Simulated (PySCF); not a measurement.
# C2H10OP2Si2 (SMILES CCO[SiH]1P[SiH2]P1): what the fields show

Input file:

```
{"job": {"kind": "nmr", "xc": "PBE0", "basis": "pcSseg-1", "pop": false}, "charge": 0, "multiplicity": 1}
C     -2.585100     0.595500     0.001000
C     -1.691600    -0.595600     0.107200
O     -0.629100    -0.423900    -0.825400
Si     0.893400    -0.827900    -0.573600
P      1.971300     1.102200    -0.987600
Si     2.191900     1.250500     1.315100
P      1.232900    -0.787600     1.765800
H     -1.967900     1.544000     0.111500
H     -2.973100     0.638300    -1.076000
H     -3.353800     0.530500     0.784500
H     -2.192300    -1.567300    -0.215600
H     -1.154300    -0.660300     1.119300
H      1.178600    -2.227900    -1.094600
H      3.213500     0.501600    -1.254100
H      1.020600     2.182500     1.261500
H      3.248400     1.817600     2.149500
H      2.533200    -1.355100     1.763700
```

Command:

```sh
OMP_NUM_THREADS=1 python probes_run.py task.json out
```

Geometry: GFN2-xTB, MD frame at 250 fs, 400 K.

Level of theory: PBE0/pcSseg-1, SCF density, gas phase, non-relativistic (PySCF 2.14.0).

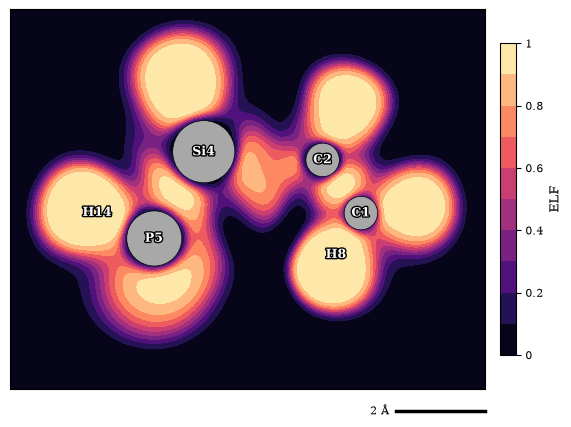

Figure 1. Electron localisation function on the plane of atoms Si4, P5 and H14. Grey discs cover the atomic cores.

Question: What do the fields say about this system?

Answer:
- The plane passes through C, Si, P and H nuclei.
- C–C (1.49 Å): the ELF peaks at about 0.95 between the atoms, as expected for localised, covalent bonding.
- Si–P (2.25 Å): the ELF peaks at about 0.95 between the atoms, as expected for localised, covalent bonding.
- The ELF also peaks beside P5, away from the bonds: lone-pair regions.

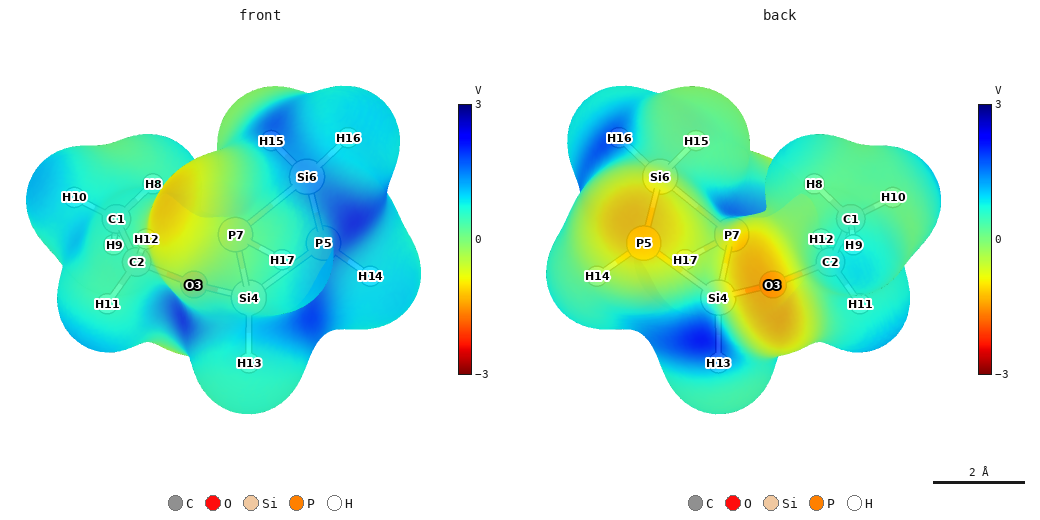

Figure 2. The electrostatic potential painted on the density surface at 0.004 e/bohr³, seen from the front and from behind; the colour scale runs from red (negative) to blue (positive).

Question: Which sites attract a positive test charge, and which a negative one?

Answer: A positive charge is drawn to the negative regions and a negative charge to the positive ones. The most negative region (about −1.3 V, or −30 kcal/mol for a unit charge) lies over O3, the most positive (about +2.0 V, or +46 kcal/mol for a unit charge) over Si4 and Si6. O3 is a likely acceptor of a hydrogen bond.

Question: How polar is the molecule by this calculation?

Answer: Its dipole moment is 1.16 D.

Time and hardware: the PBE0/pcSseg-1 NMR shielding run behind this (17 atoms in its input) took 1.9 min (wall time) on one thread (processor not recorded).
